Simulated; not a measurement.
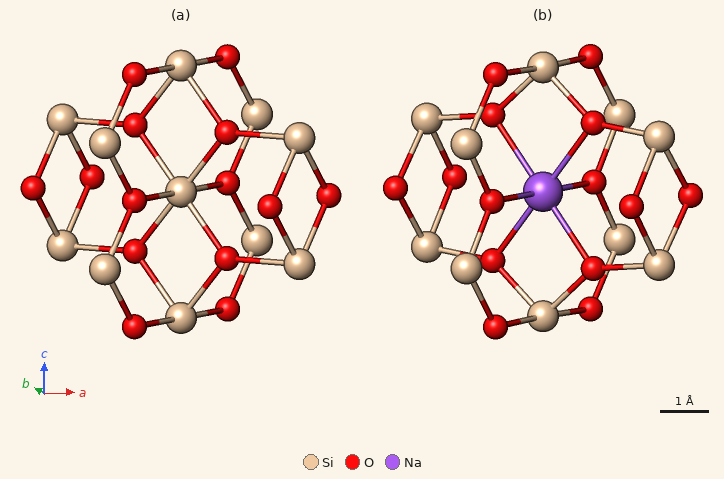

Left: perfect SiO2. Right: the same region with one point defect, after relaxing the atoms in a supercell of 72 sites. A ball-and-stick model of the atoms within 3.3 Å of one point, seen slightly off an axis.

The calculation used DFT, PBEsol, PAW, plane waves. (plane-wave cutoff 420 eV; k-point mesh 1 × 1 × 1; mesh shifted by (0.25, 0.25, 0.25); no spin polarisation) Fermi-Dirac smearing of 0.01 eV. A uniform background neutralises the charged cell. The axes drawn are those of the host's conventional cell.

What kind of defect was made?

Answer. A silicon atom is replaced by sodium.

The charge state of the cell is −3.

How does the lattice respond?

Answer. In the host the Si atom has 6 O at 1.76 to 1.82 Å; the Na atom ends with 6 O at 1.99 Å. Of the host's atoms, an oxygen atom moves furthest from its site, by 0.23 Å.

Limits of the set-up: the periodic images lie only 8.0 Å apart, so the values are limited by the cell's size; the cell is charged, on a uniform background, and energies carry no finite-size correction.

Cost: the PBEsol relaxation behind this (72 atoms in its input) took 25 s (wall time) on 7 threads of Arm Neoverse V2. Command: `dft run in.yaml --threads 7 --pin off --max-ram 13300MiB --runs-dir r --events-out ev --progress --plain`. The machine was shared, so the time is rough. The program was a development build.
